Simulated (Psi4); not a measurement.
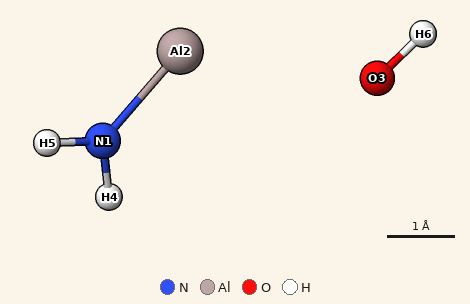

Figure 1. The structure (ball-and-stick view, seen at a tilt; atoms are numbered from 1 in the order of the input). Sticks mark near contacts. Bond lengths as drawn: Al–N 1.77 Å, H–N 1.01 Å and H–O 0.96 Å.

# Run report: AlNH₃O, single-point calculation

The run: single-point calculation of AlNH₃O, multiplicity 2. Method and program: HF/def2-SVP, UHF (Psi4 1.11).

## Input file (job.in)
```
memory 1600 MB

molecule {
  0 2
  N     -3.10404901     3.22006308    -3.77457676
  Al    -0.23336606     3.90244318    -2.20326948
  O      2.25652197    -1.16879561     2.08096641
  H     -4.06856523     1.58771765    -3.57880113
  H     -3.99373207     4.39433889    -4.97644257
  H      3.79022369    -0.99229519     3.01751468
  units au
  symmetry c1
}

set {
  basis     def2-SVP
  reference uhf
}

set reference uhf
set stability_analysis follow
set max_attempts 5
energy('scf')
set stability_analysis none
set guess read
set guess_mix false

energy('scf')
print_variables()
```

Launched with:
```bash
psi4 -i job.in -o job.out -n 1
```

## Log
```
Psi4 1.11 release

   => Loading Basis Set <=

    Name: DEF2-SVP
    Role: ORBITAL
    Keyword: BASIS

         ---------------------------------------------------------
                                   SCF
                              UHF Reference
                        1 Threads,   1525 MiB Core
         ---------------------------------------------------------

  ==> Geometry <==

    Molecular point group: c1
    Full point group: C1

    Geometry (in Bohr), charge = 0, multiplicity = 2:

       Center              X                  Y                   Z               Mass
    ------------   -----------------  -----------------  -----------------  -----------------
         N           -2.804473503075     0.941531708137    -2.364656309808    14.003074004430
         AL           0.066209446925     1.623911808137    -0.793349029808    26.981538530000
         O            2.556097476925    -3.447326981863     3.490886860192    15.994914619570
         H           -3.768989723075    -0.690813721863    -2.168880679808     1.007825032230
         H           -3.694156563075     2.115807518137    -3.566522119808     1.007825032230
         H            4.089799196925    -3.270826561863     4.427435130192     1.007825032230

  Running in c1 symmetry.

  Rotational constants: A =      0.74228  B =      0.07567  C =      0.06867 [cm^-1]
  Rotational constants: A =  22252.95798  B =   2268.61215  C =   2058.73158 [MHz]
  Nuclear repulsion =   69.756568382943811

  Charge       = 0
  Multiplicity = 2
  Electrons    = 31
  Nalpha       = 16
  Nbeta        = 15

  ==> Algorithm <==

  SCF Algorithm Type is DF.
  DIIS enabled.
  MOM disabled.
  Fractional occupation disabled.
  Guess Type is SAD.
  Energy threshold   = 1.00e-06
  Density threshold  = 1.00e-06
  Integral threshold = 1.00e-12

  ==> Primary Basis <==

  Basis Set: DEF2-SVP
    Blend: DEF2-SVP
    Number of shells: 29
    Number of basis functions: 61
    Number of Cartesian functions: 64
    Spherical Harmonics?: true
    Max angular momentum: 2

   => Loading Basis Set <=

    Name: (DEF2-SVP AUX)
    Role: JKFIT
    Keyword: DF_BASIS_SCF

  ==> Integral Setup <==

  DFHelper Memory: AOs need 0.010 GiB; user supplied 1.118 GiB.
  SCF_SUBTYPE=INCORE selected. In-core MEM_DF algorithm will be used.
  Using in-core AOs.

  ==> MemDFJK: Density-Fitted J/K Matrices <==

    J tasked:                   Yes
    K tasked:                   Yes
    wK tasked:                   No
    Memory [MiB]:              1144
    Algorithm:                 Core
    Schwarz Cutoff:           1E-12
    Mask sparsity (%):      14.6197
    Fitting Condition:        1E-10

   => Auxiliary Basis Set <=

  Basis Set: (DEF2-SVP AUX)
    Blend: DEF2-UNIVERSAL-JKFIT
    Number of shells: 106
    Number of basis functions: 336
    Number of Cartesian functions: 401
    Spherical Harmonics?: true
    Max angular momentum: 4

  Minimum eigenvalue in the overlap matrix is 2.7386237442E-02.
  Reciprocal condition number of the overlap matrix is 5.9577282915E-03.
    Using symmetric orthogonalization.

  ==> Pre-Iterations <==

  SCF Guess: Superposition of Atomic Densities via on-the-fly atomic UHF (no occupation information).

   -------------------------
    Irrep   Nso     Nmo
   -------------------------
     A         61      61
   -------------------------
    Total      61      61
   -------------------------

  ==> Iterations <==

                           Total Energy        Delta E     RMS |[F,P]|

   @DF-UHF iter SAD:  -371.26705328117384   -3.71267e+02   0.00000e+00
   @DF-UHF iter   1:  -372.31175294318882   -1.04470e+00   1.26442e-02 ADIIS/DIIS
   @DF-UHF iter   2:  -369.63738196404694    2.67437e+00   2.88744e-02 ADIIS/DIIS
   @DF-UHF iter   3:  -372.54242962198458   -2.90505e+00   4.84990e-03 ADIIS/DIIS
   @DF-UHF iter   4:  -372.58759192821736   -4.51623e-02   1.79318e-03 ADIIS/DIIS
   @DF-UHF iter   5:  -372.60360372116867   -1.60118e-02   6.18059e-04 ADIIS/DIIS
   @DF-UHF iter   6:  -372.61181501452165   -8.21129e-03   7.62520e-04 ADIIS/DIIS
   @DF-UHF iter   7:  -372.61125539127806    5.59623e-04   7.42769e-04 ADIIS/DIIS
   @DF-UHF iter   8:  -372.60504027954573    6.21511e-03   7.71423e-04 ADIIS/DIIS
   @DF-UHF iter   9:  -372.60558931816718   -5.49039e-04   5.89621e-04 ADIIS/DIIS
   @DF-UHF iter  10:  -372.60717449793492   -1.58518e-03   1.48449e-04 ADIIS/DIIS
   @DF-UHF iter  11:  -372.60720809572001   -3.35978e-05   6.01852e-05 DIIS
   @DF-UHF iter  12:  -372.60721718467460   -9.08895e-06   2.69400e-05 DIIS
   @DF-UHF iter  13:  -372.60721495850231    2.22617e-06   1.08029e-05 DIIS
   @DF-UHF iter  14:  -372.60721538605617   -4.27554e-07   1.54725e-06 DIIS
   @DF-UHF iter  15:  -372.60721539814131   -1.20851e-08   1.06461e-06 DIIS
   @DF-UHF iter  16:  -372.60721540856724   -1.04259e-08   5.08564e-07 DIIS
  Energy and wave function converged.

    Negative totally symmetric eigenvalue detected: -0.174084
    Wavefunction unstable!
    Lowest UHF->UHF stability eigenvalues:
       A -0.174084

    Rotating orbitals by 0.5 * pi / 2 radians along unstable eigenvector.
    Running SCF again with the rotated orbitals.
   @DF-UHF iter  17:  -372.44667581449391   -3.72447e+02   8.51958e-03 ADIIS/DIIS
   @DF-UHF iter  18:  -372.67808819176963   -2.31412e-01   5.41979e-03 ADIIS/DIIS
   @DF-UHF iter  19:  -372.73709315202206   -5.90050e-02   8.90798e-04 ADIIS/DIIS
   @DF-UHF iter  20:  -372.74440244820789   -7.30930e-03   4.39024e-04 ADIIS/DIIS
   @DF-UHF iter  21:  -372.74604538166068   -1.64293e-03   2.26677e-04 ADIIS/DIIS
   @DF-UHF iter  22:  -372.74674331828669   -6.97937e-04   1.38488e-04 ADIIS/DIIS
   @DF-UHF iter  23:  -372.74696652452116   -2.23206e-04   9.51349e-05 DIIS
   @DF-UHF iter  24:  -372.74715051000459   -1.83985e-04   6.18698e-05 DIIS
   @DF-UHF iter  25:  -372.74727204732193   -1.21537e-04   3.90717e-05 DIIS
   @DF-UHF iter  26:  -372.74734460565793   -7.25583e-05   2.91040e-05 DIIS
   @DF-UHF iter  27:  -372.74738550011870   -4.08945e-05   2.46134e-05 DIIS
   @DF-UHF iter  28:  -372.74745618359452   -7.06835e-05   1.38003e-05 DIIS
   @DF-UHF iter  29:  -372.74748551025459   -2.93267e-05   5.80215e-06 DIIS
   @DF-UHF iter  30:  -372.74748992255246   -4.41230e-06   2.51792e-06 DIIS
   @DF-UHF iter  31:  -372.74749029865836   -3.76106e-07   9.26946e-07 DIIS
    Wavefunction stable under totally symmetric rotations.
    Lowest totally symmetric eigenvalue: 0.010357
    Lowest UHF->UHF stability eigenvalues:
       A 0.010357

    Stability analysis over.

  ==> Post-Iterations <==

   @Spin Contamination Metric:   2.500611522E-02
   @S^2 Expected:                7.500000000E-01
   @S^2 Observed:                7.750061152E-01
   @S   Expected:                5.000000000E-01
   @S   Observed:                5.000000000E-01

    Orbital Energies [Eh]
    ---------------------

    Alpha Occupied:

       1A    -58.429798     2A    -20.620847     3A    -15.513212
       4A     -4.864181     5A     -3.177927     6A     -3.176998
       7A     -3.176201     8A     -1.358573     9A     -1.084416
      10A     -0.674267    11A     -0.645033    12A     -0.631484
      13A     -0.574262    14A     -0.551623    15A     -0.391631
      16A     -0.286174

    Alpha Virtual:

      17A      0.073286    18A      0.090409    19A      0.148884
      20A      0.185240    21A      0.253551    22A      0.264595
      23A      0.272224    24A      0.502762    25A      0.518929
      26A      0.600739    27A      0.605254    28A      0.639484
      29A      0.641463    30A      0.707274    31A      0.820208
      32A      0.838564    33A      0.966939    34A      1.002369
      35A      1.078317    36A      1.101238    37A      1.124170
      38A      1.168050    39A      1.185274    40A      1.210058
      41A      1.250050    42A      1.269561    43A      1.557288
      44A      1.651900    45A      1.667455    46A      1.914739
      47A      2.039596    48A      2.204195    49A      2.479262
      50A      2.527666    51A      2.546798    52A      2.839872
      53A      2.903821    54A      2.906152    55A      2.956901
      56A      3.143064    57A      3.268790    58A      3.328298
      59A      3.501180    60A      3.702911    61A      4.062303

    Beta Occupied:

       1A    -58.429772     2A    -20.579795     3A    -15.513168
       4A     -4.864134     5A     -3.177904     6A     -3.176976
       7A     -3.176153     8A     -1.205498     9A     -1.084325
      10A     -0.631634    11A     -0.629629    12A     -0.573981
      13A     -0.505320    14A     -0.391611    15A     -0.286131

    Beta Virtual:

      16A      0.065481    17A      0.090562    18A      0.135532
      19A      0.151561    20A      0.194153    21A      0.253589
      22A      0.264901    23A      0.280133    24A      0.502894
      25A      0.521891    26A      0.601044    27A      0.606278
      28A      0.640420    29A      0.641820    30A      0.707200
      31A      0.832074    32A      0.839089    33A      0.967391
      34A      1.002615    35A      1.078517    36A      1.109086
      37A      1.185460    38A      1.191882    39A      1.211806
      40A      1.247540    41A      1.300331    42A      1.345686
      43A      1.557291    44A      1.665083    45A      1.684650
      46A      1.914753    47A      2.039609    48A      2.204218
      49A      2.479347    50A      2.546111    51A      2.554203
      52A      2.839926    53A      2.956925    54A      3.025318
      55A      3.027463    56A      3.143136    57A      3.344420
      58A      3.368756    59A      3.501207    60A      3.702970
      61A      4.094125

    Final Occupation by Irrep:
              A
    DOCC [    15 ]
    SOCC [     1 ]
    NA   [    16 ]
    NB   [    15 ]

  @DF-UHF Final Energy:  -372.74749029865836

   => Energetics <=

    Nuclear Repulsion Energy =             69.7565683829438115
    One-Electron Energy =                -655.6255269273697195
    Two-Electron Energy =                 213.1214682457675735
    Total Energy =                       -372.7474902986583629

  UHF NO Occupations:
  HONO-2 :   14  A 1.9983456
  HONO-1 :   15  A 1.9897795
  HONO-0 :   16  A 1.0000000
  LUNO+0 :   17  A 0.0102205
  LUNO+1 :   18  A 0.0016544
  LUNO+2 :   19  A 0.0004939
  LUNO+3 :   20  A 0.0001779

Computation Completed

Properties will be evaluated at   0.000000,   0.000000,   0.000000 [a0]

Properties computed using the SCF density matrix

 Multipole Moments:

 ------------------------------------------------------------------------------------
     Multipole            Electronic (a.u.)      Nuclear  (a.u.)        Total (a.u.)
 ------------------------------------------------------------------------------------

 L = 1.  Multiply by 2.5417464519 to convert [e a0] to [Debye]
 Dipole X            :          1.6533436           -1.6951590           -0.0418154
 Dipole Y            :          1.5264915           -1.7228732           -0.1963817
 Dipole Z            :          0.3202742           -0.2470043            0.0732698
 Magnitude           :                                                    0.2137353

 ------------------------------------------------------------------------------------

	total time  =          2 seconds =       0.03 minutes

   => Loading Basis Set <=

    Name: DEF2-SVP
    Role: ORBITAL
    Keyword: BASIS

         ---------------------------------------------------------
                                   SCF
                              UHF Reference
                        1 Threads,   1525 MiB Core
         ---------------------------------------------------------

  ==> Geometry <==

    Molecular point group: c1
    Full point group: C1

    Geometry (in Bohr), charge = 0, multiplicity = 2:

       Center              X                  Y                   Z               Mass
    ------------   -----------------  -----------------  -----------------  -----------------
         N           -2.804473503075     0.941531708137    -2.364656309808    14.003074004430
         AL           0.066209446925     1.623911808137    -0.793349029808    26.981538530000
         O            2.556097476925    -3.447326981863     3.490886860192    15.994914619570
         H           -3.768989723075    -0.690813721863    -2.168880679808     1.007825032230
         H           -3.694156563075     2.115807518137    -3.566522119808     1.007825032230
         H            4.089799196925    -3.270826561863     4.427435130192     1.007825032230

  Running in c1 symmetry.

  Rotational constants: A =      0.74228  B =      0.07567  C =      0.06867 [cm^-1]
  Rotational constants: A =  22252.95798  B =   2268.61215  C =   2058.73158 [MHz]
  Nuclear repulsion =   69.756568382943811

  Charge       = 0
  Multiplicity = 2
  Electrons    = 31
  Nalpha       = 16
  Nbeta        = 15

  ==> Algorithm <==

  SCF Algorithm Type is DF.
  DIIS enabled.
  MOM disabled.
  Fractional occupation disabled.
  Guess Type is READ.
  Energy threshold   = 1.00e-06
  Density threshold  = 1.00e-06
  Integral threshold = 1.00e-12

  ==> Primary Basis <==

  Basis Set: DEF2-SVP
    Blend: DEF2-SVP
    Number of shells: 29
    Number of basis functions: 61
    Number of Cartesian functions: 64
    Spherical Harmonics?: true
    Max angular momentum: 2

   => Loading Basis Set <=

    Name: (DEF2-SVP AUX)
    Role: JKFIT
    Keyword: DF_BASIS_SCF

   => Loading Basis Set <=

    Name: DEF2-SVP
    Role: ORBITAL
    Keyword: BASIS

  Reading orbitals from file scr/job.default.918635.180.npy, no projection.

  ==> Integral Setup <==

  DFHelper Memory: AOs need 0.010 GiB; user supplied 1.118 GiB.
  SCF_SUBTYPE=INCORE selected. In-core MEM_DF algorithm will be used.
  Using in-core AOs.

  ==> MemDFJK: Density-Fitted J/K Matrices <==

    J tasked:                   Yes
    K tasked:                   Yes
    wK tasked:                   No
    Memory [MiB]:              1144
    Algorithm:                 Core
    Schwarz Cutoff:           1E-12
    Mask sparsity (%):      14.6197
    Fitting Condition:        1E-10

   => Auxiliary Basis Set <=

  Basis Set: (DEF2-SVP AUX)
    Blend: DEF2-UNIVERSAL-JKFIT
    Number of shells: 106
    Number of basis functions: 336
    Number of Cartesian functions: 401
    Spherical Harmonics?: true
    Max angular momentum: 4

  Minimum eigenvalue in the overlap matrix is 2.7386237442E-02.
  Reciprocal condition number of the overlap matrix is 5.9577282915E-03.
    Using symmetric orthogonalization.

  ==> Pre-Iterations <==

  SCF Guess: Orbitals guess was supplied from a previous computation.

   -------------------------------------------------------
    Irrep   Nso     Nmo     Nalpha   Nbeta   Ndocc  Nsocc
   -------------------------------------------------------
     A         61      61      16      15      15       1
   -------------------------------------------------------
    Total      61      61      16      15      15       1
   -------------------------------------------------------

  ==> Iterations <==

                           Total Energy        Delta E     RMS |[F,P]|

   @DF-UHF iter   0:  -372.74749031087401   -3.72747e+02   3.28607e-07
   @DF-UHF iter   1:  -372.74749031170154   -8.27526e-10   2.12106e-07 DIIS
  Energy and wave function converged.

  ==> Post-Iterations <==

   @Spin Contamination Metric:   2.500252992E-02
   @S^2 Expected:                7.500000000E-01
   @S^2 Observed:                7.750025299E-01
   @S   Expected:                5.000000000E-01
   @S   Observed:                5.000000000E-01

    Orbital Energies [Eh]
    ---------------------

    Alpha Occupied:

       1A    -58.429789     2A    -20.620847     3A    -15.513210
       4A     -4.864174     5A     -3.177919     6A     -3.176990
       7A     -3.176193     8A     -1.358573     9A     -1.084412
      10A     -0.674266    11A     -0.645033    12A     -0.631481
      13A     -0.574261    14A     -0.551622    15A     -0.391621
      16A     -0.286170

    Alpha Virtual:

      17A      0.073287    18A      0.090410    19A      0.148886
      20A      0.185238    21A      0.253553    22A      0.264597
      23A      0.272223    24A      0.502764    25A      0.518931
      26A      0.600744    27A      0.605258    28A      0.639487
      29A      0.641465    30A      0.707280    31A      0.820206
      32A      0.838566    33A      0.966942    34A      1.002372
      35A      1.078324    36A      1.101239    37A      1.124171
      38A      1.168050    39A      1.185275    40A      1.210060
      41A      1.250053    42A      1.269560    43A      1.557290
      44A      1.651897    45A      1.667452    46A      1.914741
      47A      2.039598    48A      2.204197    49A      2.479264
      50A      2.527664    51A      2.546801    52A      2.839876
      53A      2.903821    54A      2.906152    55A      2.956905
      56A      3.143066    57A      3.268789    58A      3.328298
      59A      3.501183    60A      3.702914    61A      4.062303

    Beta Occupied:

       1A    -58.429763     2A    -20.579796     3A    -15.513167
       4A     -4.864127     5A     -3.177896     6A     -3.176968
       7A     -3.176146     8A     -1.205501     9A     -1.084325
      10A     -0.631631    11A     -0.629632    12A     -0.573976
      13A     -0.505322    14A     -0.391615    15A     -0.286131

    Beta Virtual:

      16A      0.065484    17A      0.090565    18A      0.135533
      19A      0.151562    20A      0.194151    21A      0.253591
      22A      0.264903    23A      0.280134    24A      0.502899
      25A      0.521894    26A      0.601046    27A      0.606279
      28A      0.640425    29A      0.641826    30A      0.707202
      31A      0.832072    32A      0.839091    33A      0.967393
      34A      1.002618    35A      1.078517    36A      1.109088
      37A      1.185461    38A      1.191880    39A      1.211809
      40A      1.247543    41A      1.300329    42A      1.345685
      43A      1.557293    44A      1.665081    45A      1.684647
      46A      1.914755    47A      2.039611    48A      2.204221
      49A      2.479350    50A      2.546112    51A      2.554200
      52A      2.839927    53A      2.956926    54A      3.025317
      55A      3.027462    56A      3.143138    57A      3.344418
      58A      3.368755    59A      3.501209    60A      3.702972
      61A      4.094123

    Final Occupation by Irrep:
              A
    DOCC [    15 ]
    SOCC [     1 ]
    NA   [    16 ]
    NB   [    15 ]

  @DF-UHF Final Energy:  -372.74749031170154

   => Energetics <=

    Nuclear Repulsion Energy =             69.7565683829438115
    One-Electron Energy =                -655.6255591851927420
    Two-Electron Energy =                 213.1215004905474188
    Total Energy =                       -372.7474903117015401

  UHF NO Occupations:
  HONO-2 :   14  A 1.9983456
  HONO-1 :   15  A 1.9897811
  HONO-0 :   16  A 1.0000000
  LUNO+0 :   17  A 0.0102189
  LUNO+1 :   18  A 0.0016544
  LUNO+2 :   19  A 0.0004938
  LUNO+3 :   20  A 0.0001779

Computation Completed

Properties will be evaluated at   0.000000,   0.000000,   0.000000 [a0]

Properties computed using the SCF density matrix

 Multipole Moments:

 ------------------------------------------------------------------------------------
     Multipole            Electronic (a.u.)      Nuclear  (a.u.)        Total (a.u.)
 ------------------------------------------------------------------------------------

 L = 1.  Multiply by 2.5417464519 to convert [e a0] to [Debye]
 Dipole X            :          1.6533905           -1.6951590           -0.0417685
 Dipole Y            :          1.5264750           -1.7228732           -0.1963982
 Dipole Z            :          0.3203141           -0.2470043            0.0733098
 Magnitude           :                                                    0.2137549

 ------------------------------------------------------------------------------------

	total time  =          0 seconds =       0.00 minutes

  Variable Map:
  ----------------------------------------------------------------------------
  "CURRENT ENERGY"           =>    -372.747490311702
  "CURRENT REFERENCE ENERGY" =>    -372.747490311702
  "DD SOLVATION ENERGY"      =>       0.000000000000
  "HF KINETIC ENERGY"        =>     372.433273656891
  "HF POTENTIAL ENERGY"      =>    -745.180763968592
  "HF TOTAL ENERGY"          =>    -372.747490311702
  "HF VIRIAL RATIO"          =>       2.000843685774
  "NUCLEAR REPULSION ENERGY" =>      69.756568382944
  "ONE-ELECTRON ENERGY"      =>    -655.625559185193
  "PCM POLARIZATION ENERGY"  =>       0.000000000000
  "PE ENERGY"                =>       0.000000000000
  "SCF ITERATION ENERGY"     =>    -372.747490311702
  "SCF ITERATIONS"           =>       1.000000000000
  "SCF TOTAL ENERGY"         =>    -372.747490311702
  "TWO-ELECTRON ENERGY"      =>     213.121500490547

  Array Variable Map:
  ----------------------------------------------------------------------------
  "CURRENT DIPOLE"           =>      -0.041768497831 ... 0.073309768711 1 by 3
  "SCF DIPOLE"               =>      -0.041768497831 ... 0.073309768711 1 by 3
  "SCF TOTAL ENERGIES"       =>    -372.747490310874 ... -372.747490311702 1 by 2

    Psi4 run time: 0:00:02.06
```

## Results in brief

```tsv
quantity	value
outcome	converged
total energy	−372.747490 hartree
basis functions	61
⟨S²⟩	0.775
dipole moment	0.54 D
hardware	1 thread of Intel Xeon @ 2.50GHz (Skylake/Cascade Lake), 96 GiB of memory available, shared host
wall time	3.3 s
peak memory	0.21 GiB
```
